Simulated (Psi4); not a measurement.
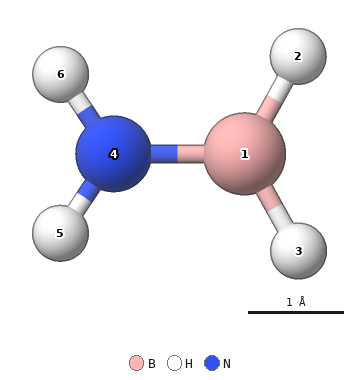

*The structure as given in the input (ball-and-stick view, seen on its broad side; atoms are numbered from 1 in the order of the input).*

Bond lengths as drawn: B–H 1.17 Å, B–N 1.38 Å and H–N 1.01 Å.

## Molecular dynamics of BNH4 (part 1 of 2)

The run: molecular dynamics of BNH4 (BH2(NH2)), SMILES [H]B([H])N. Method and program: BP86/6-31G, RKS (Psi4 1.11).

The geometry comes from this level: GFN2-xTB.

### Input (run_ase.py)
```python
import numpy as np
from ase.calculators.psi4 import Psi4
from ase import Atoms
from ase import units
from ase.md.velocitydistribution import MaxwellBoltzmannDistribution, Stationary
from ase.md.verlet import VelocityVerlet

mol = Atoms(['B', 'H', 'H', 'N', 'H', 'H'], positions=[
    [0.341950, 0.595150, 0.003650],
    [1.330110, 0.674300, 0.627440],
    [-0.078600, 1.496820, -0.614110],
    [-0.345390, -0.598720, -0.003870],
    [-1.199300, -0.750580, -0.515060],
    [-0.048780, -1.416960, 0.501960],
])
calc = Psi4(atoms=mol, method='bp86', basis='6-31G', memory='1600MB', num_threads=1, charge=0, multiplicity=1, label='calc')
mol.calc = calc

MaxwellBoltzmannDistribution(mol, temperature_K=100.0, rng=np.random.default_rng(383))
Stationary(mol)
dyn = VelocityVerlet(mol, 0.25 * units.fs)
def show():
    ep, ek = mol.get_potential_energy(), mol.get_kinetic_energy()
    print(f'step {dyn.nsteps:3d}  Epot {ep:14.6f}  Ekin {ek:9.6f}  Etot {ep + ek:14.6f} eV  T {mol.get_temperature():7.1f} K')
dyn.attach(show)
dyn.run(15)
```

Hardware: 1 thread of Intel Xeon (Granite Rapids), 64 GiB of memory available, shared host.

Command:
```bash
python run_ase.py
```

### The program's output
```
gradient() will perform analytic gradient computation.

   => Loading Basis Set <=

    Name: 6-31G
    Role: ORBITAL
    Keyword: BASIS

         ---------------------------------------------------------
                                   SCF
                              RKS Reference
                        1 Threads,   1525 MiB Core
         ---------------------------------------------------------

  ==> Geometry <==

    Molecular point group: c1
    Full point group: C1

    Geometry (in Angstrom), charge = 0, multiplicity = 1:

       Center              X                  Y                   Z               Mass
    ------------   -----------------  -----------------  -----------------  -----------------
         B            0.379602382884     0.665410363413     0.007744140623    11.009305360000
         H            1.408483417987     0.702176988033     0.662022220014     1.007825032230
         H           -0.104289547271     1.561694855951    -0.643184899778     1.007825032230
         N           -0.308269380019    -0.533644450831    -0.000994398836    14.003074004430
         H           -1.134184862351    -0.714356979614    -0.602940109615     1.007825032230
         H           -0.033516672146    -1.403699021525     0.513323669897     1.007825032230

  Running in c1 symmetry.

  Rotational constants: A =      4.36263  B =      0.92742  C =      0.76534 [cm^-1]
  Rotational constants: A = 130788.21712  B =  27803.42587  C =  22944.45178 [MHz]
  Nuclear repulsion =   31.977185354973248

  Charge       = 0
  Multiplicity = 1
  Electrons    = 16
  Nalpha       = 8
  Nbeta        = 8

  ==> Algorithm <==

  SCF Algorithm Type is DF.
  DIIS enabled.
  MOM disabled.
  Fractional occupation disabled.
  Guess Type is SAD.
  Energy threshold   = 1.00e-08
  Density threshold  = 1.00e-08
  Integral threshold = 1.00e-12

  ==> Primary Basis <==

  Basis Set: 6-31G
    Blend: 6-31G
    Number of shells: 18
    Number of basis functions: 26
    Number of Cartesian functions: 26
    Spherical Harmonics?: false
    Max angular momentum: 1

  ==> DFT Potential <==

   => LibXC <=

    Version 7.1.2

   => Composite Functional: BP86 <=

    BP86 GGA Exchange-Correlation Functional

    Deriv               =              1
    GGA                 =           TRUE
    Meta                =          FALSE

    Exchange Hybrid     =          FALSE
    MP2 Hybrid          =          FALSE

   => Exchange Functionals <=

    1.0000     XC_GGA_X_B88

   => Correlation Functionals <=

    1.0000     XC_GGA_C_P86

   => LibXC Density Thresholds  <==

    XC_GGA_C_P86:  1.00E-15
    XC_GGA_X_B88:  1.00E-15

   => Molecular Quadrature <=

    Radial Scheme          =       TREUTLER
    Pruning Scheme         =           NONE
    Nuclear Scheme         =       TREUTLER

    Blocking Scheme        =         OCTREE
    BS radius alpha        =              1
    Pruning alpha          =              1
    Radial Points          =             75
    Spherical Points       =            302
    Total Points           =         130160
    Total Blocks           =           1037
    Max Points             =            255
    Max Functions          =             26
    Weights Tolerance      =       1.00E-15

   => Loading Basis Set <=

    Name: (6-31G AUX)
    Role: JKFIT
    Keyword: DF_BASIS_SCF

  ==> Integral Setup <==

  DFHelper Memory: AOs need 0.002 GiB; user supplied 1.023 GiB.
  SCF_SUBTYPE=INCORE selected. In-core MEM_DF algorithm will be used.
  Using in-core AOs.

  ==> MemDFJK: Density-Fitted J/K Matrices <==

    J tasked:                   Yes
    K tasked:                    No
    wK tasked:                   No
    Memory [MiB]:              1047
    Algorithm:                 Core
    Schwarz Cutoff:           1E-12
    Mask sparsity (%):       0.0000
    Fitting Condition:        1E-10

   => Auxiliary Basis Set <=

  Basis Set: (6-31G AUX)
    Blend: CC-PVDZ-JKFIT
    Number of shells: 84
    Number of basis functions: 262
    Number of Cartesian functions: 262
    Spherical Harmonics?: false
    Max angular momentum: 3

  Cached 100.0% of DFT collocation blocks in 0.095 [GiB].

  Minimum eigenvalue in the overlap matrix is 2.0988638489E-02.
  Reciprocal condition number of the overlap matrix is 4.8868759119E-03.
    Using symmetric orthogonalization.

  ==> Pre-Iterations <==

  SCF Guess: Superposition of Atomic Densities via on-the-fly atomic UHF (no occupation information).

   -------------------------
    Irrep   Nso     Nmo
   -------------------------
     A         26      26
   -------------------------
    Total      26      26
   -------------------------

  ==> Iterations <==

                           Total Energy        Delta E     RMS |[F,P]|

   @DF-RKS iter SAD:   -81.54211509916654   -8.15421e+01   0.00000e+00
   @DF-RKS iter   1:   -81.74989845248257   -2.07783e-01   2.83395e-02 DIIS/ADIIS
   @DF-RKS iter   2:   -81.15547877558839    5.94420e-01   4.75672e-02 DIIS/ADIIS
   @DF-RKS iter   3:   -81.99273809170577   -8.37259e-01   5.59039e-03 DIIS/ADIIS
   @DF-RKS iter   4:   -82.00780318601538   -1.50651e-02   1.93782e-03 DIIS/ADIIS
   @DF-RKS iter   5:   -82.00962761060289   -1.82442e-03   1.65949e-04 DIIS/ADIIS
   @DF-RKS iter   6:   -82.00964403170380   -1.64211e-05   2.16240e-05 DIIS
   @DF-RKS iter   7:   -82.00964418254982   -1.50846e-07   2.25438e-06 DIIS
   @DF-RKS iter   8:   -82.00964418444728   -1.89746e-09   1.86581e-07 DIIS
   @DF-RKS iter   9:   -82.00964418446026   -1.29745e-11   3.71839e-08 DIIS
   @DF-RKS iter  10:   -82.00964418446071   -4.54747e-13   6.93761e-09 DIIS
  Energy and wave function converged.

  ==> Post-Iterations <==

   Electrons on quadrature grid:
      Ntotal   =   16.0000031851 ; deviation = 3.185e-06

    Orbital Energies [Eh]
    ---------------------

    Doubly Occupied:

       1A    -14.023477     2A     -6.500223     3A     -0.788669
       4A     -0.473158     5A     -0.455295     6A     -0.333735
       7A     -0.274199     8A     -0.257599

    Virtual:

       9A     -0.008274    10A      0.047407    11A      0.094412
      12A      0.150305    13A      0.217129    14A      0.234520
      15A      0.422595    16A      0.428639    17A      0.461685
      18A      0.567496    19A      0.684832    20A      0.756375
      21A      0.827974    22A      0.836194    23A      0.943087
      24A      0.953029    25A      1.158680    26A      1.270982

    Final Occupation by Irrep:
              A
    DOCC [     8 ]
    NA   [     8 ]
    NB   [     8 ]

  @DF-RKS Final Energy:   -82.00964418446071

   => Energetics <=

    Nuclear Repulsion Energy =             31.9771853549732477
    One-Electron Energy =                -172.8293391864933994
    Two-Electron Energy =                  71.2790213044382313
    DFT Exchange-Correlation Energy =     -12.4365116573787891
    Empirical Dispersion Energy =           0.0000000000000000
    VV10 Nonlocal Energy =                  0.0000000000000000
    Total Energy =                        -82.0096441844607114

Computation Completed

Properties will be evaluated at   0.000000,   0.000000,   0.000000 [a0]

Properties computed using the SCF density matrix

 Multipole Moments:

 ------------------------------------------------------------------------------------
     Multipole            Electronic (a.u.)      Nuclear  (a.u.)        Total (a.u.)
 ------------------------------------------------------------------------------------

 L = 1.  Multiply by 2.5417464519 to convert [e a0] to [Debye]
 Dipole X            :         -0.1993673           -0.2331571           -0.4325244
 Dipole Y            :         -0.3130033           -0.4963243           -0.8093276
 Dipole Z            :          0.0131162           -0.0737356           -0.0606194
 Magnitude           :                                                    0.9196539

 ------------------------------------------------------------------------------------

	total time  =          1 seconds =       0.02 minutes

         ------------------------------------------------------------
                                   SCF GRAD
         ------------------------------------------------------------

  ==> Geometry <==

    Molecular point group: c1
    Full point group: C1

    Geometry (in Angstrom), charge = 0, multiplicity = 1:

       Center              X                  Y                   Z               Mass
    ------------   -----------------  -----------------  -----------------  -----------------
         B            0.379602382884     0.665410363413     0.007744140623    11.009305360000
         H            1.408483417987     0.702176988033     0.662022220014     1.007825032230
         H           -0.104289547271     1.561694855951    -0.643184899778     1.007825032230
         N           -0.308269380019    -0.533644450831    -0.000994398836    14.003074004430
         H           -1.134184862351    -0.714356979614    -0.602940109615     1.007825032230
         H           -0.033516672146    -1.403699021525     0.513323669897     1.007825032230

  Nuclear repulsion =   31.977185354973248

  ==> Basis Set <==

  Basis Set: 6-31G
    Blend: 6-31G
    Number of shells: 18
    Number of basis functions: 26
    Number of Cartesian functions: 26
    Spherical Harmonics?: false
    Max angular momentum: 1

  ==> DFJKGrad: Density-Fitted SCF Gradients <==

    Gradient:                    1
    J tasked:                  Yes
    K tasked:                   No
    wK tasked:                  No
    Integrals threads:           1
    Memory [MiB]:             1144
    Schwarz Cutoff:          1E-12
    Fitting Condition:       1E-10

   => Auxiliary Basis Set <=

  Basis Set: (6-31G AUX)
    Blend: CC-PVDZ-JKFIT
    Number of shells: 84
    Number of basis functions: 262
    Number of Cartesian functions: 262
    Spherical Harmonics?: false
    Max angular momentum: 3

  ==> DFT Potential <==

   => LibXC <=

    Version 7.1.2

   => Composite Functional: BP86 <=

    BP86 GGA Exchange-Correlation Functional

    Deriv               =              1
    GGA                 =           TRUE
    Meta                =          FALSE

    Exchange Hybrid     =          FALSE
    MP2 Hybrid          =          FALSE

   => Exchange Functionals <=

    1.0000     XC_GGA_X_B88

   => Correlation Functionals <=

    1.0000     XC_GGA_C_P86

   => LibXC Density Thresholds  <==

    XC_GGA_C_P86:  1.00E-15
    XC_GGA_X_B88:  1.00E-15

   => Molecular Quadrature <=

    Radial Scheme          =       TREUTLER
    Pruning Scheme         =           NONE
    Nuclear Scheme         =       TREUTLER

    Blocking Scheme        =         OCTREE
    BS radius alpha        =              1
    Pruning alpha          =              1
    Radial Points          =             75
    Spherical Points       =            302
    Total Points           =         130160
    Total Blocks           =           1037
    Max Points             =            255
    Max Functions          =             26
    Weights Tolerance      =       1.00E-15

  -Total Gradient:
     Atom            X                  Y                   Z
    ------   -----------------  -----------------  -----------------
       1       -0.010176972555    -0.008842294086    -0.003563199497
       2        0.005525987307    -0.005574633708     0.003343473063
       3       -0.005537259844    -0.001953935812    -0.001487272565
       4        0.017120702454     0.041207230337     0.002314883183
       5       -0.008001332070    -0.005821169713    -0.008792346784
       6        0.001073691881    -0.019003022081     0.008183264046

	total time  =          0 seconds =       0.00 minutes
```

Run time: the Psi4 run behind this (6 atoms in its input) took 21 s of wall time on one thread of Intel Xeon 6975P-C (Granite Rapids). The machine was shared with other jobs, which can slow a run.
